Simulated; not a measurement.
# Pulling apart: (CH2)4 chain with thiolate ends, between Au (111) faces with adatoms, part 4 of 5

Wanted: the geometry, energy and conductance at each step of a pull.

DFT PBE, plane waves, PAW; relaxation of a junction, electrodes held but for their tips (the session's first sound run).

So far, conductance (G₀): step 3 (transmission between the leads, displacement -1.2 Å) 0.00273; step 5 (displacement -0.6 Å) 0.00461; step 7 (displacement 0 Å) 0.00171.

## Step 8: Relaxing the junction, displacement 0.5 Å

This step: DFT PBE, plane waves, PAW; relaxation of a junction, electrodes held but for their tips.

The electrodes are moved to a displacement of 0.5 Å, starting from the last relaxed geometry, with the added length put in thirds behind each tip atom and into one gap between the tips; the free atoms then relax.

The cell differs from the one that the last finished run ended in (c 23.879 → 24.379 Å).

File input.yaml:

```yaml
crystal:
  lattice:
    - [8.8246926292, 0.0, 0.0]
    - [4.4123463146, 7.6424079975, 0.0]
    - [0.0, 0.0, 24.3791582704]
  atoms:
    - { symbol: Au, position: [0.833333333, 0.833333333, 0.0] }
    - { symbol: Au, position: [0.833333333, 0.166666667, 0.0] }
    - { symbol: Au, position: [0.833333333, 0.5, 0.0] }
    - { symbol: Au, position: [0.166666667, 0.833333333, 0.0] }
    - { symbol: Au, position: [0.166666667, 0.166666667, 0.0] }
    - { symbol: Au, position: [0.166666667, 0.5, 0.0] }
    - { symbol: Au, position: [0.5, 0.833333333, 0.0] }
    - { symbol: Au, position: [0.5, 0.166666667, 0.0] }
    - { symbol: Au, position: [0.5, 0.5, 0.0] }
    - { symbol: Au, position: [0.944444444, 0.944444444, 0.09851764] }
    - { symbol: Au, position: [0.944444444, 0.277777778, 0.09851764] }
    - { symbol: Au, position: [0.944444444, 0.611111111, 0.09851764] }
    - { symbol: Au, position: [0.277777778, 0.944444444, 0.09851764] }
    - { symbol: Au, position: [0.277777778, 0.277777778, 0.09851764] }
    - { symbol: Au, position: [0.277777778, 0.611111111, 0.09851764] }
    - { symbol: Au, position: [0.611111111, 0.944444444, 0.09851764] }
    - { symbol: Au, position: [0.611111111, 0.277777778, 0.09851764] }
    - { symbol: Au, position: [0.611111111, 0.611111111, 0.09851764] }
    - { symbol: Au, position: [0.055555556, 0.055555556, 0.197035278] }
    - { symbol: Au, position: [0.055555556, 0.388888889, 0.197035278] }
    - { symbol: Au, position: [0.055555556, 0.722222222, 0.197035278] }
    - { symbol: Au, position: [0.388888889, 0.055555556, 0.197035278] }
    - { symbol: Au, position: [0.388888889, 0.388888889, 0.197035278] }
    - { symbol: Au, position: [0.388888889, 0.722222222, 0.197035278] }
    - { symbol: Au, position: [0.722222222, 0.055555556, 0.197035278] }
    - { symbol: Au, position: [0.722222222, 0.388888889, 0.197035278] }
    - { symbol: Au, position: [0.722222222, 0.722222222, 0.197035278] }
    - { symbol: Au, position: [0.49177467, 0.504524951, 0.293038658] }
    - { symbol: S, position: [0.573164539, 0.482344757, 0.382224525] }
    - { symbol: C, position: [0.373210855, 0.585012254, 0.430779827] }
    - { symbol: C, position: [0.42287038, 0.601707565, 0.48956009] }
    - { symbol: C, position: [0.267867762, 0.666840291, 0.529146226] }
    - { symbol: C, position: [0.315059538, 0.684505077, 0.588288781] }
    - { symbol: S, position: [0.477774408, 0.46925092, 0.615686241] }
    - { symbol: H, position: [0.280367548, 0.713334504, 0.406591759] }
    - { symbol: H, position: [0.313010644, 0.502145629, 0.429079474] }
    - { symbol: H, position: [0.528913119, 0.473552139, 0.503587805] }
    - { symbol: H, position: [0.476033126, 0.691097452, 0.490428559] }
    - { symbol: H, position: [0.214214163, 0.577842005, 0.528097796] }
    - { symbol: H, position: [0.161727629, 0.796264328, 0.515881234] }
    - { symbol: H, position: [0.198380543, 0.738389808, 0.614429209] }
    - { symbol: H, position: [0.369676627, 0.772179887, 0.590557252] }
    - { symbol: Au, position: [0.496026354, 0.508913384, 0.706906828] }
    - { symbol: Au, position: [0.277777778, 0.277777778, 0.802964722] }
    - { symbol: Au, position: [0.277777778, 0.611111111, 0.802964722] }
    - { symbol: Au, position: [0.277777778, 0.944444444, 0.802964722] }
    - { symbol: Au, position: [0.611111111, 0.277777778, 0.802964722] }
    - { symbol: Au, position: [0.611111111, 0.611111111, 0.802964722] }
    - { symbol: Au, position: [0.611111111, 0.944444444, 0.802964722] }
    - { symbol: Au, position: [0.944444444, 0.277777778, 0.802964722] }
    - { symbol: Au, position: [0.944444444, 0.611111111, 0.802964722] }
    - { symbol: Au, position: [0.944444444, 0.944444444, 0.802964722] }
    - { symbol: Au, position: [0.388888889, 0.388888889, 0.90148236] }
    - { symbol: Au, position: [0.388888889, 0.722222222, 0.90148236] }
    - { symbol: Au, position: [0.388888889, 0.055555556, 0.90148236] }
    - { symbol: Au, position: [0.722222222, 0.388888889, 0.90148236] }
    - { symbol: Au, position: [0.722222222, 0.722222222, 0.90148236] }
    - { symbol: Au, position: [0.722222222, 0.055555556, 0.90148236] }
    - { symbol: Au, position: [0.055555556, 0.388888889, 0.90148236] }
    - { symbol: Au, position: [0.055555556, 0.722222222, 0.90148236] }
    - { symbol: Au, position: [0.055555556, 0.055555556, 0.90148236] }
kpoints:
  mp_grid: { grid: [2, 2, 1] }
scf:
  occupations: { method: fermi_dirac, width: 0.1 }
hamiltonian:
  xc: pbe
relax:
  constraints:
    - { sites: [0, 1, 2, 3, 4, 5, 6, 7, 8, 9, 10, 11, 12, 13, 14, 15, 16, 17, 18, 19, 20, 21, 22, 23, 24, 25, 26, 43, 44, 45, 46, 47, 48, 49, 50, 51, 52, 53, 54, 55, 56, 57, 58, 59, 60] }
  f_tol: 0.05
  max_steps: 45
```

On the command line:

```bash
$ dft run input.yaml --threads 16 --pin off --max-ram 61440MiB --backend cuda --events-out ev --progress --plain --runs-dir out --max-vram 78GiB
```

Numbers of over 12 decimals in the logs are rounded to 6 here.

Log:

```text
[...]
Crystal: 61 atoms, lattice volume = 1644.177 Å³
Basis set: ecut = 420 eV, 32115 PW (Γ), exchange–correlation on 120×120×360 points (8 copies of the dense FFT grid, shifted against one another)
Bands: 558, of which v1, the nominal top of the filled ones, is band 465 counted from 1 (464 counted from 0)
Symmetry: 1 space group operations
[...]
k-points: 4
[...]
- { symbol: H, position: [0.571396, 0.426124, 0.494527] }
    - { symbol: H, position: [0.528757, 0.641704, 0.483545] }
    - { symbol: H, position: [0.265543, 0.539653, 0.528425] }
    - { symbol: H, position: [0.211855, 0.755315, 0.511705] }
    - { symbol: H, position: [0.248992, 0.733419, 0.608047] }
    - { symbol: H, position: [0.436263, 0.734245, 0.581895] }
[...]
- { symbol: Au, position: [0.722222, 0.055555556, 0.901482] }
    - { symbol: Au, position: [0.055556, 0.388889, 0.901482] }
    - { symbol: Au, position: [0.055556, 0.722222, 0.901482] }
    - { symbol: Au, position: [0.055556, 0.055555556, 0.901482] }
```

Wall time 9.9 s (1 × NVIDIA GB200 with 16 threads of Arm Neoverse V2, shared host); peak memory 1.7 GiB; 29 s of CPU time.

The steps of the relaxation:

```csv
step,energy less that of the first step (eV),largest force component (eV/Å)
1,0.0000,1.9802
2,-0.2167,0.9663
3,-0.2992,0.4348
4,-0.3152,0.1323
5,-0.3215,0.0841
6,-0.3256,0.1280
7,-0.3265,0.0743
8,-0.3270,0.0171
```

The atoms that moved most (Å):

```csv
atom,dx,dy,dz,length
H42,0.420,-0.290,-0.211,0.552
H38,0.247,-0.377,-0.168,0.481
H37,0.166,-0.362,-0.221,0.456
H41,0.425,-0.038,-0.156,0.454
C33,0.356,-0.199,-0.111,0.423
H40,0.262,-0.313,-0.102,0.420
C32,0.286,-0.297,-0.080,0.420
C31,0.209,-0.327,-0.151,0.416
```

The largest force component on a free atom ends at 0.017 eV/Å, under the limit of 0.05. 

## Step 9: The open system, displacement 0.5 Å

This step: DFT PBE, plane waves, PAW; transmission of a junction between electrodes.

The transmission is computed for this geometry in the same way.

input.yaml, as its differences from that of step 8:

```diff
@@ -33,18 +33,18 @@
     - { symbol: Au, position: [0.722222222, 0.722222222, 0.197035278] }
-    - { symbol: Au, position: [0.49177467, 0.504524951, 0.293038658] }
-    - { symbol: S, position: [0.573164539, 0.482344757, 0.382224525] }
-    - { symbol: C, position: [0.373210855, 0.585012254, 0.430779827] }
-    - { symbol: C, position: [0.42287038, 0.601707565, 0.48956009] }
-    - { symbol: C, position: [0.267867762, 0.666840291, 0.529146226] }
-    - { symbol: C, position: [0.315059538, 0.684505077, 0.588288781] }
-    - { symbol: S, position: [0.477774408, 0.46925092, 0.615686241] }
-    - { symbol: H, position: [0.280367548, 0.713334504, 0.406591759] }
-    - { symbol: H, position: [0.313010644, 0.502145629, 0.429079474] }
-    - { symbol: H, position: [0.528913119, 0.473552139, 0.503587805] }
-    - { symbol: H, position: [0.476033126, 0.691097452, 0.490428559] }
-    - { symbol: H, position: [0.214214163, 0.577842005, 0.528097796] }
-    - { symbol: H, position: [0.161727629, 0.796264328, 0.515881234] }
-    - { symbol: H, position: [0.198380543, 0.738389808, 0.614429209] }
-    - { symbol: H, position: [0.369676627, 0.772179887, 0.590557252] }
-    - { symbol: Au, position: [0.496026354, 0.508913384, 0.706906828] }
+    - { symbol: Au, position: [0.4906037751, 0.5056073242, 0.2877103612] }
+    - { symbol: S, position: [0.5849978485, 0.4687410403, 0.376594376] }
+    - { symbol: C, position: [0.4009967579, 0.5575009583, 0.4253266926] }
+    - { symbol: C, position: [0.4679365392, 0.5589766391, 0.4833810572] }
+    - { symbol: C, position: [0.3196738574, 0.6280258382, 0.5258703393] }
+    - { symbol: C, position: [0.3683983306, 0.6584734739, 0.5837256596] }
+    - { symbol: S, position: [0.5102463886, 0.4521793075, 0.6202997161] }
+    - { symbol: H, position: [0.3031668428, 0.6904236928, 0.4124850448] }
+    - { symbol: H, position: [0.3397405731, 0.4755959341, 0.4236762858] }
+    - { symbol: H, position: [0.5713956476, 0.4261244204, 0.4945273743] }
+    - { symbol: H, position: [0.5287572578, 0.6417038049, 0.4835450709] }
+    - { symbol: H, position: [0.2655426416, 0.539653469, 0.5284254415] }
+    - { symbol: H, position: [0.2118550169, 0.7553150195, 0.5117048804] }
+    - { symbol: H, position: [0.2489924387, 0.7334191857, 0.6080470413] }
+    - { symbol: H, position: [0.4362631509, 0.7342454097, 0.5818953828] }
+    - { symbol: Au, position: [0.4947100187, 0.5107363647, 0.7122184686] }
     - { symbol: Au, position: [0.277777778, 0.277777778, 0.802964722] }
@@ -68,3 +68,3 @@
 kpoints:
-  mp_grid: { grid: [2, 2, 1] }
+  mp_grid: { grid: [4, 4, 1] }
 scf:
@@ -73,6 +73,10 @@
   xc: pbe
-relax:
-  constraints:
-    - { sites: [0, 1, 2, 3, 4, 5, 6, 7, 8, 9, 10, 11, 12, 13, 14, 15, 16, 17, 18, 19, 20, 21, 22, 23, 24, 25, 26, 43, 44, 45, 46, 47, 48, 49, 50, 51, 52, 53, 54, 55, 56, 57, 58, 59, 60] }
-  f_tol: 0.05
-  max_steps: 45
+output:
+  transmission:
+    leads: [[52, 8]]
+    e_range: [-0.42, 0.42]
+    de: 0.035
+    kmesh: [4, 4]
+  write_potential: true
+  write_density: true
+  volumetric_format: npy
```

Log:

```text
[...]
Crystal: 61 atoms, lattice volume = 1644.177 Å³
Basis set: ecut = 420 eV, 32115 PW (Γ)
Bands: 558, of which v1, the nominal top of the filled ones, is band 465 counted from 1 (464 counted from 0)
Symmetry: 1 space group operations
[...]
k-points: 10 of 16 (time reversal used)
[...]
transmission: 290 of 320 steps passed
[...]
SCF converged after 11 iterations
[...]
--- Transmission ---
  basis      : 595 plane waves across, 32 finite elements along
  points     : 10, standing for a mesh of 4 x 4
  on the GPU : 10 of these points
[...]
filled         : 51.8 meV under the level at which it is neutral
    channels       : 7.437500e0 a spin
[...]
junction   : crystal 0 to crystal 0, 0.50 to 22.48 Å
    transmission   : 1.760391e-3 a spin
[...]
resistance     : 3.9996e0 Ω µm² beyond half of each lead's own
```

It took 2.4 min on 1 × NVIDIA GB200 with 16 threads; peak memory 10 GiB; 19 min of CPU time.

The transmission, one spin by energy, zero at the Fermi level:

```csv
energy (eV),"transmission, one spin"
-0.420,0.00911
-0.350,0.0110
-0.280,0.00763
-0.210,0.00493
-0.175,0.00467
-0.105,0.0187
-0.035,0.00188
0.000,0.00176
0.035,0.00158
0.105,0.00127
0.175,0.00110
0.210,0.00102
0.280,9.2e-4
0.350,0.00162
0.420,0.0116
```

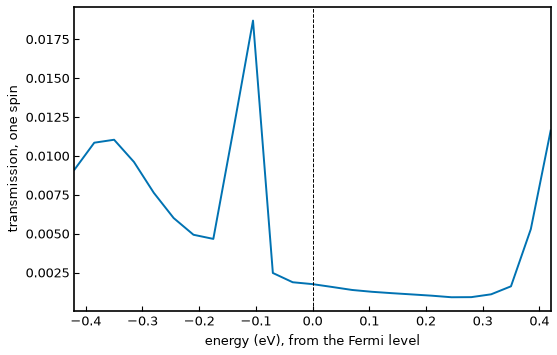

Transmission, one spin, plotted against energy.

The conductance is 0.00218 G₀; the transmission at the nearest energy alone would give 0.00176 G₀, so T(E) varies within the thermal window. The conductance is 1.3 times that of the last run that gave one. This chain holds gauche bonds, so it is not the stretched conformer. The lead's Hamiltonian steps by 38.3 meV, which the program calls too much for a lead. The largest term of the program's error estimate is 401 %, from the steps of its leads' Hamiltonians or their offsets.

## Step 10: Relaxing the junction, displacement 1 Å

This step: DFT PBE, plane waves, PAW; relaxation of a junction, electrodes held but for their tips.

The electrodes are moved to a displacement of 1.0 Å, starting from the last relaxed geometry, with the added length put in thirds behind each tip atom and into one gap between the tips; the free atoms then relax.

The cell differs from the one that the last finished run ended in (c 24.379 → 24.879 Å).

File input.yaml:

```yaml
crystal:
  lattice:
    - [8.8246926292, 0.0, 0.0]
    - [4.4123463146, 7.6424079975, 0.0]
    - [0.0, 0.0, 24.8791582704]
  atoms:
    - { symbol: Au, position: [0.833333333, 0.833333333, 0.0] }
    - { symbol: Au, position: [0.833333333, 0.166666667, 0.0] }
    - { symbol: Au, position: [0.833333333, 0.5, 0.0] }
    - { symbol: Au, position: [0.166666667, 0.833333333, 0.0] }
    - { symbol: Au, position: [0.166666667, 0.166666667, 0.0] }
    - { symbol: Au, position: [0.166666667, 0.5, 0.0] }
    - { symbol: Au, position: [0.5, 0.833333333, 0.0] }
    - { symbol: Au, position: [0.5, 0.166666667, 0.0] }
    - { symbol: Au, position: [0.5, 0.5, 0.0] }
    - { symbol: Au, position: [0.944444444, 0.944444444, 0.096537717] }
    - { symbol: Au, position: [0.944444444, 0.277777778, 0.096537717] }
    - { symbol: Au, position: [0.944444444, 0.611111111, 0.096537717] }
    - { symbol: Au, position: [0.277777778, 0.944444444, 0.096537717] }
    - { symbol: Au, position: [0.277777778, 0.277777778, 0.096537717] }
    - { symbol: Au, position: [0.277777778, 0.611111111, 0.096537717] }
    - { symbol: Au, position: [0.611111111, 0.944444444, 0.096537717] }
    - { symbol: Au, position: [0.611111111, 0.277777778, 0.096537717] }
    - { symbol: Au, position: [0.611111111, 0.611111111, 0.096537717] }
    - { symbol: Au, position: [0.055555556, 0.055555556, 0.193075432] }
    - { symbol: Au, position: [0.055555556, 0.388888889, 0.193075432] }
    - { symbol: Au, position: [0.055555556, 0.722222222, 0.193075432] }
    - { symbol: Au, position: [0.388888889, 0.055555556, 0.193075432] }
    - { symbol: Au, position: [0.388888889, 0.388888889, 0.193075432] }
    - { symbol: Au, position: [0.388888889, 0.722222222, 0.193075432] }
    - { symbol: Au, position: [0.722222222, 0.055555556, 0.193075432] }
    - { symbol: Au, position: [0.722222222, 0.388888889, 0.193075432] }
    - { symbol: Au, position: [0.722222222, 0.722222222, 0.193075432] }
    - { symbol: Au, position: [0.490603775, 0.505607324, 0.288627253] }
    - { symbol: S, position: [0.584997849, 0.46874104, 0.375724953] }
    - { symbol: C, position: [0.400996758, 0.557500958, 0.430176937] }
    - { symbol: C, position: [0.467936539, 0.558976639, 0.487064574] }
    - { symbol: C, position: [0.319673857, 0.628025838, 0.528699943] }
    - { symbol: C, position: [0.368398331, 0.658473474, 0.585392537] }
    - { symbol: S, position: [0.510246389, 0.452179308, 0.621231559] }
    - { symbol: H, position: [0.303166843, 0.690423693, 0.410894322] }
    - { symbol: H, position: [0.339740573, 0.475595934, 0.428559698] }
    - { symbol: H, position: [0.571395648, 0.42612442, 0.497986882] }
    - { symbol: H, position: [0.528757258, 0.641703805, 0.487225292] }
    - { symbol: H, position: [0.265542642, 0.539653469, 0.531203695] }
    - { symbol: H, position: [0.211855017, 0.755315019, 0.51481917] }
    - { symbol: H, position: [0.248992439, 0.733419186, 0.609225128] }
    - { symbol: H, position: [0.436263151, 0.73424541, 0.583599043] }
    - { symbol: Au, position: [0.494710019, 0.510736365, 0.711303008] }
    - { symbol: Au, position: [0.277777778, 0.277777778, 0.806924568] }
    - { symbol: Au, position: [0.277777778, 0.611111111, 0.806924568] }
    - { symbol: Au, position: [0.277777778, 0.944444444, 0.806924568] }
    - { symbol: Au, position: [0.611111111, 0.277777778, 0.806924568] }
    - { symbol: Au, position: [0.611111111, 0.611111111, 0.806924568] }
    - { symbol: Au, position: [0.611111111, 0.944444444, 0.806924568] }
    - { symbol: Au, position: [0.944444444, 0.277777778, 0.806924568] }
    - { symbol: Au, position: [0.944444444, 0.611111111, 0.806924568] }
    - { symbol: Au, position: [0.944444444, 0.944444444, 0.806924568] }
    - { symbol: Au, position: [0.388888889, 0.388888889, 0.903462283] }
    - { symbol: Au, position: [0.388888889, 0.722222222, 0.903462283] }
    - { symbol: Au, position: [0.388888889, 0.055555556, 0.903462283] }
    - { symbol: Au, position: [0.722222222, 0.388888889, 0.903462283] }
    - { symbol: Au, position: [0.722222222, 0.722222222, 0.903462283] }
    - { symbol: Au, position: [0.722222222, 0.055555556, 0.903462283] }
    - { symbol: Au, position: [0.055555556, 0.388888889, 0.903462283] }
    - { symbol: Au, position: [0.055555556, 0.722222222, 0.903462283] }
    - { symbol: Au, position: [0.055555556, 0.055555556, 0.903462283] }
kpoints:
  mp_grid: { grid: [2, 2, 1] }
scf:
  occupations: { method: fermi_dirac, width: 0.1 }
hamiltonian:
  xc: pbe
relax:
  constraints:
    - { sites: [0, 1, 2, 3, 4, 5, 6, 7, 8, 9, 10, 11, 12, 13, 14, 15, 16, 17, 18, 19, 20, 21, 22, 23, 24, 25, 26, 43, 44, 45, 46, 47, 48, 49, 50, 51, 52, 53, 54, 55, 56, 57, 58, 59, 60] }
  f_tol: 0.05
  max_steps: 45
```

Log:

```text
[...]
Crystal: 61 atoms, lattice volume = 1677.898 Å³
Basis set: ecut = 420 eV, 32753 PW (Γ), exchange–correlation on 120×120×360 points (8 copies of the dense FFT grid, shifted against one another)
Bands: 558, of which v1, the nominal top of the filled ones, is band 465 counted from 1 (464 counted from 0)
Symmetry: 1 space group operations
[...]
k-points: 4
[...]
- { symbol: H, position: [0.555097, 0.620410, 0.479923] }
    - { symbol: H, position: [0.309105, 0.505122, 0.530075] }
    - { symbol: H, position: [0.243086, 0.722803, 0.512839] }
    - { symbol: H, position: [0.292636, 0.732986, 0.602387] }
    - { symbol: H, position: [0.499539, 0.686694, 0.577320] }
[...]
- { symbol: Au, position: [0.722222222, 0.055555556, 0.903462283] }
    - { symbol: Au, position: [0.055556, 0.388889, 0.903462283] }
    - { symbol: Au, position: [0.055556, 0.722222, 0.903462283] }
    - { symbol: Au, position: [0.055556, 0.055555556, 0.903462283] }
[key lines of the parts left out:]
SCF converged after 7 iterations
```

Elapsed: 8.3 s, on 1 × NVIDIA GB200 with 16 threads; peak memory 1.6 GiB; 25 s of CPU time.

The largest force component on a free atom ends at 0.042 eV/Å, under the limit of 0.05. 

[end of part 4 of 5]

[Logs are printed without paths, hosts, clocks, repeated set-up lines and the standing remarks that a program may print on its own settings, such as how far it seeks lower states.]

[Hosts, paths, dates, database ids (printed as entryN), source tags and the programs' standing remarks are cut or masked in the printed files.]
